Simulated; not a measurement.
# Geometry relaxation of BNH6O2

- system: BNH6O2
- method: RKS PBE/def2-SVP

The input holds or restrains some coordinates. It belongs to a series of runs on one base structure; here: pulled along the bonds that form and break, towards end B. Figures and captions count atoms from 1; the log counts them from 0 in places.

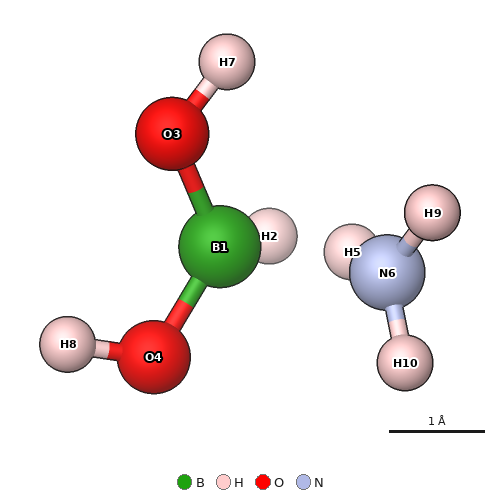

**Figure 1.** The starting structure (ball-and-stick view, seen on its broad side; atoms are numbered from 1 in the order of the input).

The input
```yaml
crystal:
  periodic: [false, false, false]
  atoms:
    - { symbol: B, position_ang: [0.4949, 0.1136, -0.109] }
    - { symbol: H, position_ang: [0.308, 0.8156, 1.2267] }
    - { symbol: O, position_ang: [0.5479, 1.0001, -1.1467] }
    - { symbol: O, position_ang: [1.4166, -0.883, 0.0163] }
    - { symbol: H, position_ang: [-0.5632, 0.3581, 1.2175] }
    - { symbol: "N", position_ang: [-1.148, -0.4802, 0.3406] }
    - { symbol: H, position_ang: [-0.1782, 1.6129, -1.2264] }
    - { symbol: H, position_ang: [2.1689, -0.7758, -0.5627] }
    - { symbol: H, position_ang: [-1.9056, -0.2917, -0.3052] }
    - { symbol: H, position_ang: [-1.1412, -1.4695, 0.5489] }
basis:
  gaussian: { orbitals: def2-SVP }
hamiltonian:
  xc: pbe
relax:
  f_tol: 0.15
  max_steps: 25
  restrain:
    - { distance: [0, 5], at: 1.55, k: 30.0 }
    - { distance: [4, 1], at: 0.62, k: 30.0 }
    - { distance: [0, 1], at: 2.45, k: 30.0 }
    - { distance: [4, 5], at: 2.32, k: 30.0 }
```

Machine: 2 threads of Intel Xeon @ 2.90GHz (Ice Lake), 16 GiB of memory available, shared host.

Launch command:
```bash
dft run input.yaml --threads 2 --pin off --max-ram 3072MiB --backend cpu --events-out ev --progress --plain --runs-dir out
```

Log
```
The last accepted step is kept in [file] (removed where the run ends without a failure and the disk answers)
Engine: dft, x86_64-unknown-linux-gnu
Functional definition: PBE
  parameter kappa = 0.804
  parameter beta = 0.06672455060314922
  exchange = pbe_x(kappa = kappa, mu = beta*pi^2/3)
  correlation = pbe_c(beta = beta)
960 factors; their error is unknown
mean field evaluation 1: about -6334.1601 eV, gradient 8.4e1 eV
mean field evaluation 2: about -6300.1010 eV, gradient 1.5e2 eV
mean field evaluation 4: about -6346.7575 eV, gradient 9.7e0 eV
mean field evaluation 8: about -6346.9604 eV, gradient 1.3e-1 eV
mean field evaluation 16: about -6346.9263 eV, gradient 7.0e-5 eV
mean field -6346.92626899 eV, -233.2452382842 hartree, gradient 1.1e-5 eV, S^2 0.000000; 0 other end points of the search recorded, 0 dependent functions left out
the calculation of the forces begins
reference -6346.92630145 eV, -233.2452394770 hartree; 17, 17 occupied and 69, 69 virtual orbitals, 960 factors
relax step   1: F+E_penalty+E_count = -6346.92626899 eV  Δ(F+E_penalty+E_count) = +0.000e0 eV  max|allowed force component| = 2.438e0 eV/Å  E_restraint = 30.12378494 eV  max|allowed force component, restraints' pulls added| = 2.450e1 eV/Å  Δτ_max = 0.0000 Å  (27 SCF iters, accepted)
  distance B 0 - N 5 = 1.8038 Å
  distance H 4 - H 1 = 0.9841 Å
  distance B 0 - H 1 = 1.5205 Å
  distance H 4 - N 5 = 1.3467 Å
these checks for a lower state are left out or cut short: starts, cluster_reference, orbital_swaps, neighbouring_geometries, increment
960 factors; their error is unknown
mean field -6347.24699814 eV, -233.2570248632 hartree, gradient 1.2e-5 eV, S^2 0.000000; 0 other end points of the search recorded, 0 dependent functions left out
the calculation of the forces begins
reference -6347.24703096 eV, -233.2570260693 hartree; 17, 17 occupied and 69, 69 virtual orbitals, 960 factors
relax step   2: F+E_penalty+E_count = -6347.24699814 eV  Δ(F+E_penalty+E_count) = -3.207e-1 eV  max|allowed force component| = 3.733e0 eV/Å  E_restraint = 13.69551157 eV  max|allowed force component, restraints' pulls added| = 1.648e1 eV/Å  Δτ_max = 0.1949 Å  (34 SCF iters, accepted)
  distance B 0 - N 5 = 1.7315 Å
  distance H 4 - H 1 = 0.8107 Å
  distance B 0 - H 1 = 1.8329 Å
  distance H 4 - N 5 = 1.6396 Å
these checks for a lower state are left out or cut short: starts, cluster_reference, orbital_swaps, neighbouring_geometries, increment
960 factors; their error is unknown
mean field evaluation 32: about -6347.9407 eV, gradient 7.7e-4 eV
mean field -6347.94072152 eV, -233.2825187272 hartree, gradient 2.3e-5 eV, S^2 0.000000; 0 other end points of the search recorded, 0 dependent functions left out
the calculation of the forces begins
reference -6347.94075336 eV, -233.2825198973 hartree; 17, 17 occupied and 69, 69 virtual orbitals, 960 factors
relax step   3: F+E_penalty+E_count = -6347.94072152 eV  Δ(F+E_penalty+E_count) = -6.937e-1 eV  max|allowed force component| = 4.389e0 eV/Å  E_restraint = 3.75353889 eV  max|allowed force component, restraints' pulls added| = 9.361e0 eV/Å  Δτ_max = 0.1948 Å  (33 SCF iters, accepted)
  distance B 0 - N 5 = 1.6283 Å
  distance H 4 - H 1 = 0.6925 Å
  distance B 0 - H 1 = 2.1330 Å
  distance H 4 - N 5 = 1.9480 Å
these checks for a lower state are left out or cut short: starts, cluster_reference, orbital_swaps, neighbouring_geometries, increment
960 factors; their error is unknown
mean field -6348.60391040 eV, -233.3068904688 hartree, gradient 2.0e-5 eV, S^2 0.000000; 0 other end points of the search recorded, 0 dependent functions left out
the calculation of the forces begins
reference -6348.60394227 eV, -233.3068916403 hartree; 17, 17 occupied and 69, 69 virtual orbitals, 960 factors
relax step   4: F+E_penalty+E_count = -6348.60391040 eV  Δ(F+E_penalty+E_count) = -6.632e-1 eV  max|allowed force component| = 2.928e0 eV/Å  E_restraint = 0.19989339 eV  max|allowed force component, restraints' pulls added| = 2.015e0 eV/Å  Δτ_max = 0.1945 Å  (32 SCF iters, accepted)
  distance B 0 - N 5 = 1.4869 Å
  distance H 4 - H 1 = 0.6922 Å
  distance B 0 - H 1 = 2.4166 Å
  distance H 4 - N 5 = 2.2651 Å
these checks for a lower state are left out or cut short: starts, cluster_reference, orbital_swaps, neighbouring_geometries, increment
960 factors; their error is unknown
mean field -6348.79027339 eV, -233.3137391826 hartree, gradient 2.0e-5 eV, S^2 0.000000; 0 other end points of the search recorded, 0 dependent functions left out
the calculation of the forces begins
reference -6348.79030457 eV, -233.3137403284 hartree; 17, 17 occupied and 69, 69 virtual orbitals, 960 factors
relax step   5: F+E_penalty+E_count = -6348.79027339 eV  Δ(F+E_penalty+E_count) = -1.864e-1 eV  max|allowed force component| = 1.977e0 eV/Å  E_restraint = 0.18993957 eV  max|allowed force component, restraints' pulls added| = 7.530e-1 eV/Å  Δτ_max = 0.2000 Å  (33 SCF iters, accepted)
  distance B 0 - N 5 = 1.4833 Å
  distance H 4 - H 1 = 0.7091 Å
  distance B 0 - H 1 = 2.4412 Å
  distance H 4 - N 5 = 2.3059 Å
these checks for a lower state are left out or cut short: starts, cluster_reference, orbital_swaps, neighbouring_geometries, increment
960 factors; their error is unknown
mean field -6348.87432724 eV, -233.3168281047 hartree, gradient 1.0e-5 eV, S^2 0.000000; 0 other end points of the search recorded, 0 dependent functions left out
the calculation of the forces begins
reference -6348.87435869 eV, -233.3168292603 hartree; 17, 17 occupied and 69, 69 virtual orbitals, 960 factors
relax step   6: F+E_penalty+E_count = -6348.87432724 eV  Δ(F+E_penalty+E_count) = -8.405e-2 eV  max|allowed force component| = 1.769e0 eV/Å  E_restraint = 0.27479495 eV  max|allowed force component, restraints' pulls added| = 2.041e0 eV/Å  Δτ_max = 0.1949 Å  (29 SCF iters, rejected (line search))
  distance B 0 - N 5 = 1.4878 Å
  distance H 4 - H 1 = 0.7392 Å
  distance B 0 - H 1 = 2.4585 Å
  distance H 4 - N 5 = 2.3329 Å
these checks for a lower state are left out or cut short: starts, cluster_reference, orbital_swaps, neighbouring_geometries, increment
960 factors; their error is unknown
mean field evaluation 64: about -6348.8264 eV, gradient 1.5e-5 eV
mean field -6348.82644266 eV, -233.3150683787 hartree, gradient 1.5e-5 eV, S^2 0.000000; 0 other end points of the search recorded, 0 dependent functions left out
the calculation of the forces begins
reference -6348.82647383 eV, -233.3150695243 hartree; 17, 17 occupied and 69, 69 virtual orbitals, 960 factors
relax step   7: F+E_penalty+E_count = -6348.82644266 eV  Δ(F+E_penalty+E_count) = -3.617e-2 eV  max|allowed force component| = 2.208e0 eV/Å  E_restraint = 0.17104992 eV  max|allowed force component, restraints' pulls added| = 2.437e-1 eV/Å  Δτ_max = 0.0973 Å  (28 SCF iters, accepted)
  distance B 0 - N 5 = 1.4881 Å
  distance H 4 - H 1 = 0.7064 Å
  distance B 0 - H 1 = 2.4590 Å
  distance H 4 - N 5 = 2.3238 Å
these checks for a lower state are left out or cut short: starts, cluster_reference, orbital_swaps, neighbouring_geometries, increment
960 factors; their error is unknown
mean field -6348.83161965 eV, -233.3152586296 hartree, gradient 9.0e-6 eV, S^2 0.000000; 0 other end points of the search recorded, 0 dependent functions left out
the calculation of the forces begins
reference -6348.83165103 eV, -233.3152597825 hartree; 17, 17 occupied and 69, 69 virtual orbitals, 960 factors
relax step   8: F+E_penalty+E_count = -6348.83161965 eV  Δ(F+E_penalty+E_count) = -5.177e-3 eV  max|allowed force component| = 2.205e0 eV/Å  E_restraint = 0.16922847 eV  max|allowed force component, restraints' pulls added| = 1.153e-1 eV/Å  Δτ_max = 0.1000 Å  (28 SCF iters, accepted)
```

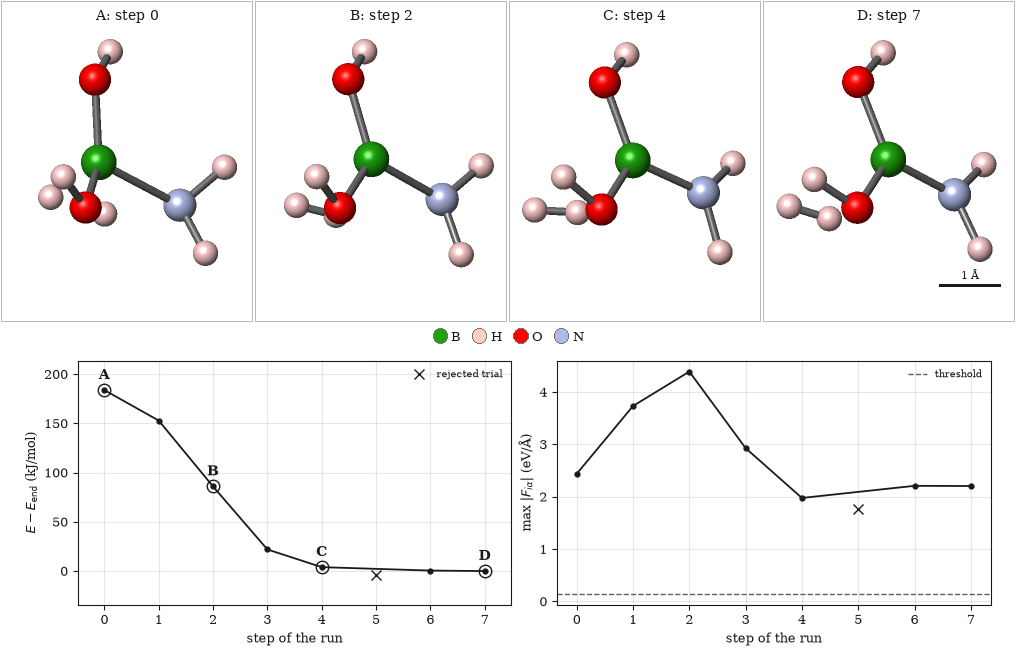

**Figure 2.** Frames of the restrained relaxation (ball-and-stick view, seen at a tilt) above the curves, on which the letters mark them (the first geometry is step 0 here and step 1 in the log).

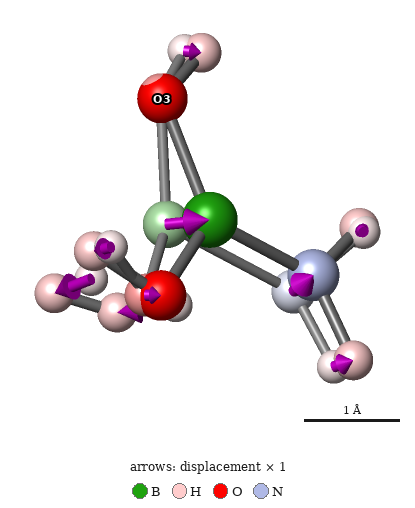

**Figure 3.** Start (faint) and end (solid) with the displacements as pink arrows, at true length (ball-and-stick view, seen at a tilt). The two geometries are laid on each other by the best rigid fit. The largest move after the best rigid fit is that of H5, 0.64 Å. By element the largest moves are H 0.64 Å, B 0.49 Å, N 0.44 Å, O 0.17 Å. Among the contacts that change: B1–N6 1.804 → 1.489 Å, H2–H5 0.984 → 0.706 Å, O3–H7 0.953 → 0.971 Å, O4–H8 0.955 → 0.972 Å. New bonds form: H2–H5 (0.98 → 0.71 Å). Among the angles that change: B1–N6–H10 111.6° → 120.8°, O3–B1–N6 116.0° → 124.0°, B1–N6–H9 117.4° → 124.4°. Over 7 geometry steps the energy falls by 183.8 kJ/mol. The largest force component goes from 2.4 to 2.2 eV/Å. The line search rejected the trial step at point 5 (counted from 0) and went back. (Atoms are counted from 1 in the order of the input.)

```
  distance B 0 - N 5 = 1.4886 Å
  distance H 4 - H 1 = 0.7058 Å
  distance B 0 - H 1 = 2.4616 Å
  distance H 4 - N 5 = 2.3252 Å
960 factors; their error is unknown
mean field -6348.83161965 eV, -233.3152586296 hartree, gradient 1.0e-5 eV, S^2 0.000000; 1 other end points of the search recorded, 0 dependent functions left out
the calculation of the forces begins
reference -6348.83165103 eV, -233.3152597825 hartree; 17, 17 occupied and 69, 69 virtual orbitals, 960 factors
Total energy: -6348.83165103 eV, -233.3152597825 hartree
Atom 0 at     0.284966    -0.198263    -0.426234 Å, force    -1.709268    -0.880028     0.278773 eV/Å
Atom 1 at     0.372101     1.106968     1.658956 Å, force     2.204620     1.640399     0.458712 eV/Å
Atom 2 at     0.525800     0.971209    -1.118974 Å, force     0.023202     0.037406     0.021085 eV/Å
Atom 3 at     1.345106    -1.000283    -0.072419 Å, force    -0.022133    -0.002732    -0.018881 eV/Å
Atom 4 at    -0.212653     0.715356     1.605791 Å, force    -2.119817    -1.370575    -0.070458 eV/Å
Atom 5 at    -1.073103    -0.675571    -0.046884 Å, force     1.540839     0.471872    -0.562771 eV/Å
Atom 6 at    -0.279343     1.477145    -1.313626 Å, force    -0.016033    -0.006127    -0.010617 eV/Å
Atom 7 at     2.182605    -0.597790    -0.356578 Å, force     0.041217     0.025479    -0.027802 eV/Å
Atom 8 at    -1.937469    -0.191952    -0.279437 Å, force     0.008977    -0.031029    -0.036885 eV/Å
Atom 9 at    -1.207909    -1.606717     0.349406 Å, force     0.048396     0.115334    -0.031158 eV/Å
Dipole moment:    -0.328167     0.156036    -0.127166 e Å
```

Trajectory as extended XYZ (Å, eV, eV/Å), 8 frames, from step=1 to step=8
```
10
Properties=species:S:1:pos:R:3:forces:R:3 step=1 energy=-6346.92627
B     0.4949    0.1136   -0.1090   -2.4380  -0.4693   1.2845
H     0.3080    0.8156    1.2267    0.9137   0.5289   0.1079
O     0.5479    1.0001   -1.1467    0.8025  -0.0285  -0.5862
O     1.4166   -0.8830    0.0163   -0.2668  -0.6626   0.6614
H    -0.5632    0.3581    1.2175   -0.4081  -0.5171  -0.7018
N    -1.1480   -0.4802    0.3406    1.8573   0.9549  -0.0747
H    -0.1782    1.6129   -1.2264   -0.6353   0.5286   0.0434
H     2.1689   -0.7758   -0.5627    0.6700   0.2164  -0.5176
H    -1.9056   -0.2917   -0.3052   -0.5617   0.2432  -0.4254
H    -1.1412   -1.4695    0.5489    0.0666  -0.7945   0.2086
10
Properties=species:S:1:pos:R:3:forces:R:3 step=2 energy=-6347.24700
B     0.4375    0.0175   -0.2212   -3.7325  -1.8267   0.0936
H     0.2526    0.8814    1.3848    0.8259   0.8663   0.7381
O     0.5544    1.0029   -1.1608    0.7289  -0.0345   0.1943
O     1.4204   -0.8953    0.0139   -0.5060  -0.1198   0.4989
H    -0.4486    0.4800    1.3175    0.0972   0.1289   0.0942
N    -1.1372   -0.5400    0.2341    3.4901   1.4521  -0.4163
H    -0.1816    1.6156   -1.2269   -0.5026   0.2270  -0.0034
H     2.1757   -0.7747   -0.5653    0.6399   0.2707  -0.3011
H    -1.9255   -0.2961   -0.3221   -0.9883   0.1327  -0.9698
H    -1.1475   -1.4912    0.5460   -0.0525  -1.0968   0.0713
10
Properties=species:S:1:pos:R:3:forces:R:3 step=3 energy=-6347.94072
B     0.3627   -0.0949   -0.3463   -3.4678  -1.4754   0.3017
H     0.2349    0.9475    1.5103    3.2551   2.2872   1.0154
O     0.5616    1.0061   -1.1516    0.2305  -0.2495   0.2819
O     1.4152   -0.8944    0.0185   -0.4264  -0.1553  -0.0238
H    -0.3607    0.6008    1.4425   -2.7596  -1.4397  -0.0312
N    -1.1143   -0.6051    0.1112    4.3894   1.3113  -1.0744
H    -0.1867    1.6140   -1.2264   -0.2586  -0.0422  -0.0363
H     2.1795   -0.7696   -0.5635    0.2215   0.2633   0.0377
H    -1.9427   -0.2955   -0.3403   -1.0294   0.2450  -0.6270
H    -1.1493   -1.5087    0.5457   -0.1546  -0.7447   0.1559
10
Properties=species:S:1:pos:R:3:forces:R:3 step=4 energy=-6348.60391
B     0.2965   -0.1909   -0.4477   -1.2058  -0.2004   0.5751
H     0.2697    1.0389    1.6323    2.9283   1.8487   0.5546
O     0.5558    0.9918   -1.1407   -0.1800  -0.4063   0.0480
O     1.3916   -0.9095    0.0049   -0.2265  -0.3232  -0.4254
H    -0.3334    0.7022    1.5873   -2.7774  -1.4731  -0.0710
N    -1.0497   -0.6847   -0.0541    0.2186   0.3307  -0.6424
H    -0.1963    1.6008   -1.2280   -0.0799  -0.1929  -0.0520
H     2.1771   -0.7544   -0.5529   -0.1230   0.2206   0.2320
H    -1.9713   -0.2683   -0.3577    1.3642  -0.5684   0.4695
H    -1.1400   -1.5257    0.5567    0.0813   0.7643  -0.6884
10
Properties=species:S:1:pos:R:3:forces:R:3 step=5 energy=-6348.79027
B     0.2853   -0.1772   -0.3883   -1.8349  -1.2924  -0.1675
H     0.3738    1.0662    1.7107    1.9757   1.4214   1.0612
O     0.5195    0.9653   -1.1116    0.0213   0.4642  -0.1064
O     1.3375   -0.9784   -0.0143    0.6689   0.2937  -0.3261
H    -0.1870    0.7051    1.4700   -1.9767  -1.1562  -0.5693
N    -1.0741   -0.7076   -0.1220    1.3265   0.4415  -0.1098
H    -0.2780    1.5077   -1.2475    0.1260  -0.1258  -0.0457
H     2.1600   -0.6105   -0.4151   -0.4056  -0.2297   0.3710
H    -1.9462   -0.2293   -0.3439    0.0864  -0.0060   0.0594
H    -1.1907   -1.5411    0.4619    0.0125   0.1893  -0.1667
10
Properties=species:S:1:pos:R:3:forces:R:3 step=6 energy=-6348.87433 accepted=F
B     0.2988   -0.2055   -0.4594   -1.7690  -0.7619   0.5263
H     0.3328    1.0641    1.6456    0.9749   0.7932   0.3279
O     0.5404    0.9651   -1.1499    0.1483  -0.0525  -0.0231
O     1.3641   -0.9789   -0.0511   -0.4571  -0.1304  -0.0888
H    -0.2899    0.6659    1.6307   -0.8648  -0.4907   0.0598
N    -1.0627   -0.6890   -0.1040    1.3816   0.4250  -0.5266
H    -0.2516    1.5055   -1.2862   -0.1150   0.0128  -0.0685
H     2.1784   -0.6150   -0.4169    0.4474   0.1754  -0.0877
H    -1.9359   -0.1900   -0.2868    0.2280  -0.0889   0.0225
H    -1.1743   -1.5222    0.4780    0.0257   0.1181  -0.1417
10
Properties=species:S:1:pos:R:3:forces:R:3 step=7 energy=-6348.82644
B     0.2911   -0.2157   -0.4264   -1.5951  -0.4965   0.0675
H     0.3648    1.0555    1.6774    2.2082   1.4601   0.7237
O     0.5310    0.9803   -1.0881   -0.0526  -0.1874   0.0094
O     1.3698   -0.9982   -0.0820   -0.0891   0.0014  -0.0017
H    -0.2349    0.7047    1.5496   -2.1394  -1.2054  -0.2880
N    -1.0791   -0.6962   -0.1011    1.7238   0.3983  -0.4772
H    -0.2858    1.4528   -1.3167    0.0038   0.0280  -0.0078
H     2.1939   -0.5661   -0.3711   -0.0670  -0.0312   0.0249
H    -1.9278   -0.1641   -0.2739   -0.0119   0.0104  -0.0037
H    -1.2229   -1.5528    0.4323    0.0192   0.0223  -0.0471
10
Properties=species:S:1:pos:R:3:forces:R:3 step=8 energy=-6348.83162
B     0.2850   -0.1983   -0.4262   -1.7093  -0.8800   0.2788
H     0.3721    1.1070    1.6590    2.2046   1.6404   0.4587
O     0.5258    0.9712   -1.1190    0.0232   0.0374   0.0211
O     1.3451   -1.0003   -0.0724   -0.0221  -0.0027  -0.0189
H    -0.2127    0.7154    1.6058   -2.1198  -1.3706  -0.0705
N    -1.0731   -0.6756   -0.0469    1.5408   0.4719  -0.5628
H    -0.2793    1.4771   -1.3136   -0.0160  -0.0061  -0.0106
H     2.1826   -0.5978   -0.3566    0.0412   0.0255  -0.0278
H    -1.9375   -0.1920   -0.2794    0.0090  -0.0310  -0.0369
H    -1.2079   -1.6067    0.3494    0.0484   0.1153  -0.0312
```

Key numbers

```tsv
quantity	value
outcome	converged under the restraints of the input
total energy	−6348.8317 eV
mean-field energy	−6348.8317 eV
largest force (length of the vector) at the end, held atoms and coordinates included	2.786 eV/Å
wall time	8.9 s (CPU time 17 s)
peak memory	0.14 GiB
```
